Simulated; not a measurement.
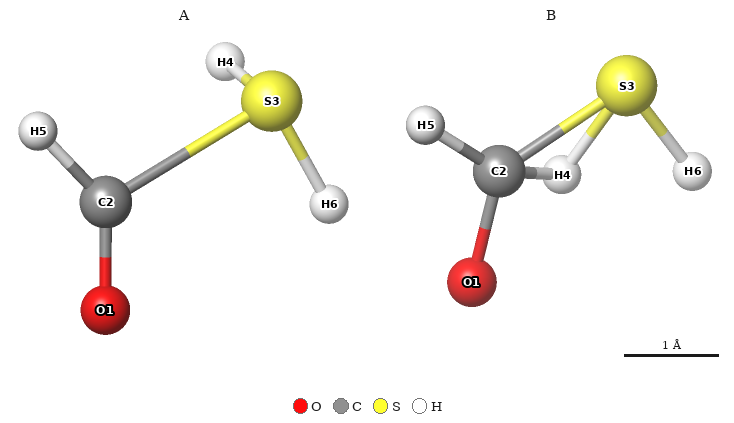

Two geometries of CH$_{3}$OS (charge +1), drawn at one scale. One is the start of a relaxation, the other its converged end. The picture is a ball-and-stick view, seen at a tilt.

Computed with an electronic-structure code, RKS PBE-D4/def2-SVP. Set-up: force threshold 0.03 eV/Å; at most 250 steps.

**Which of the two is the end point?**

Structure A is the relaxed one. It is one of the separated reactants of a reaction. The energy falls by 4.782 eV in 13 accepted moves (14 points after the start). The largest force component goes from 9.3 to 0.029 eV/Å. The line search rejected the trial step at point 11 of the run. The forces were under the threshold at step 12, but the run went on from there. The largest move after the best rigid fit is that of H4, 1.44 Å. Largest moves by element: H 1.44 Å, O 0.53 Å, C 0.48 Å, S 0.22 Å. Some distances before and after: C2–H4 1.060 → 2.631 Å, C2–S3 1.665 → 2.145 Å, O1–C2 1.272 → 1.162 Å, S3–H4 1.301 → 1.374 Å. Bonds break: C2–H4 (1.06 → 2.63 Å). Among the angles between lasting bonds that change: C2–S3–H4 39.5° → 94.2°, H4–S3–H6 63.9° → 93.7°, O1–C2–H5 113.5° → 135.0°.

The run behind this (6 atoms in its input) needed 13 s (wall time) on 2 threads of Arm Neoverse V1. Command: `dft run in.yaml --threads 2 --pin off --events-out ev --progress --plain --max-ram 4352MiB`. The host was shared, and the program was a development build.
